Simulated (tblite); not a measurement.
Run report: C3H8Si, dissociation calculation

- system: C3H8Si, SMILES C=C(C)[SiH3]
- method: GFN2-xTB, U-SCC (tblite 0.8.0)

The geometry comes from this level: GFN2-xTB.

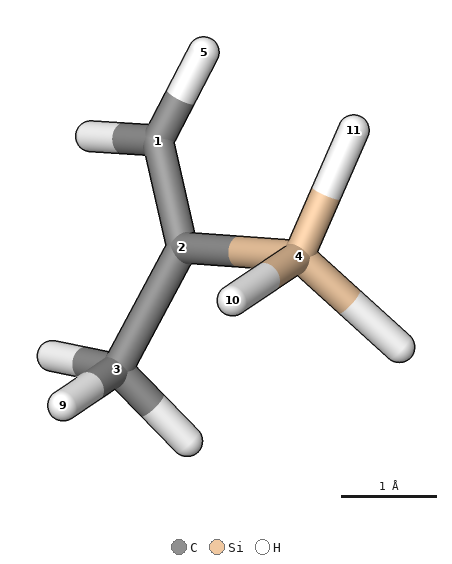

**Figure 1.** The input geometry (stick view, seen at a tilt; atoms are numbered from 1 in the order of the input). Bond lengths as drawn: C–C 1.33 to 1.50 Å, C–H 1.08 to 1.09 Å, C–Si 1.89 Å and H–Si 1.46 to 1.47 Å.

## Key numbers

| quantity | value |
| --- | --- |
| outcome | converged |
| total energy | −12.190968 hartree |
| basis functions | 29 |
| largest force | 0.012 eV/Å |
| HOMO | −10.63 eV |
| LUMO | −5.98 eV |
| dipole moment | 0.41 D |
| hardware | 1 thread of Intel Xeon @ 2.50GHz (Skylake/Cascade Lake), 189 GiB of memory available, shared host |
| wall time | 0.65 s |
| peak memory | 0.069 GiB |

## The input (job.py)
```python
import json
import numpy as np
from tblite.interface import Calculator
from rdkit import Chem

mol = Chem.MolFromMolFile("molecule.sdf", removeHs=False, sanitize=False)
symbols = [a.GetSymbol() for a in mol.GetAtoms()]
numbers = np.array([a.GetAtomicNum() for a in mol.GetAtoms()])
positions = mol.GetConformer().GetPositions() / 0.5291772

def run(atoms, charge, uhf):
    tb = Calculator("GFN2-xTB", numbers[atoms], positions[atoms], charge=charge, uhf=uhf)
    tb.set("verbosity", 0)
    tb.add("spin-polarization", 1.0)
    return tb.singlepoint()

res = run(list(range(len(numbers))), 0, 0)
a, b = [0, 1, 2, 3, 4, 5, 6, 7, 8, 9, 11], [10]  # atoms on either side of the bond
channels = [[0, 1, 0, 1], [1, 0, -1, 0]]  # charge and unpaired electrons of a, then of b
print(f"whole molecule: E = {res.get('energy'):.8f} Eh")
print("fragment a:", " ".join(symbols[i] for i in a), "  fragment b:", " ".join(symbols[i] for i in b))
de = []
for qa, na, qb, nb in channels:
    ea, eb = run(a, qa, na).get("energy"), run(b, qb, nb).get("energy")
    de.append(float(ea + eb - res.get("energy")))
    print(f"a({qa:+d}, {na}) + b({qb:+d}, {nb}): E(a) = {ea:.6f}, E(b) = {eb:.6f} Eh, snapping energy {de[-1] * 2625.4996:.3f} kJ/mol")
out = {k: np.asarray(res.get(k)).tolist() for k in ("energy", "gradient", "charges", "dipole", "orbital-energies", "orbital-occupations")}
out.update(symbols=symbols, positions=(positions * 0.529177210903).tolist(), snap=de)
json.dump(out, open("results.json", "w"))
```

## File molecule.sdf
```

     RDKit          3D

 12 11  0  0  0  0  0  0  0  0999 V2000
    0.3466    1.5551    0.2918 C   0  0  0  0  0  0  0  0  0  0  0  0
   -0.0073    0.2883    0.1234 C   0  0  0  0  0  0  0  0  0  0  0  0
   -1.1015   -0.3238    0.9456 C   0  0  0  0  0  0  0  0  0  0  0  0
    0.8219   -0.8397   -1.1443 Si  0  0  0  0  0  4  0  0  0  0  0  0
    1.1324    2.0096   -0.2888 H   0  0  0  0  0  0  0  0  0  0  0  0
   -0.1319    2.1966    1.0185 H   0  0  0  0  0  0  0  0  0  0  0  0
   -1.8925   -0.7003    0.2976 H   0  0  0  0  0  0  0  0  0  0  0  0
   -1.5317    0.3972    1.6387 H   0  0  0  0  0  0  0  0  0  0  0  0
   -0.7156   -1.1692    1.5148 H   0  0  0  0  0  0  0  0  0  0  0  0
    1.4096   -1.9909   -0.4511 H   0  0  0  0  0  0  0  0  0  0  0  0
    1.8615   -0.0991   -1.8583 H   0  0  0  0  0  0  0  0  0  0  0  0
   -0.1915   -1.3238   -2.0880 H   0  0  0  0  0  0  0  0  0  0  0  0
  2  1  2  0
  3  2  1  0
  4  2  1  0
  5  1  1  0
  6  1  1  0
  7  3  1  0
  8  3  1  0
  9  3  1  0
 10  4  1  0
 11  4  1  0
 12  4  1  0
M  END
$$$$
```

Launch command:
```bash
python job.py
```

## Log
```
whole molecule: E = -12.19096768 Eh
fragment a: C C C Si H H H H H H H   fragment b: H
a(+0, 1) + b(+0, 1): E(a) = -11.622831, E(b) = -0.429295 Eh, snapping energy 364.529 kJ/mol
a(+1, 0) + b(-1, 0): E(a) = -11.214677, E(b) = -0.610747 Eh, snapping energy 959.737 kJ/mol
```

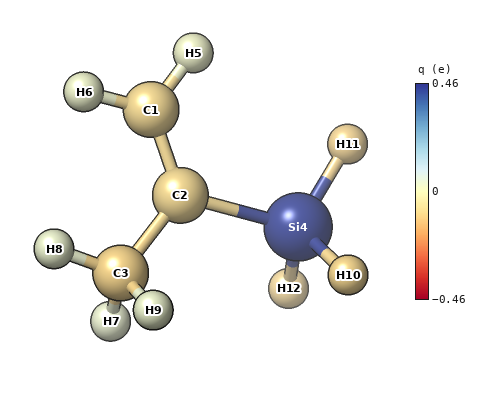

**Figure 2.** Mulliken charges, as the colour of each atom (ball-and-stick view, seen at a tilt; atoms are numbered from 1 in the order of the input). By element: C −0.10 to −0.09, Si +0.44 and H −0.11 to +0.04 e.
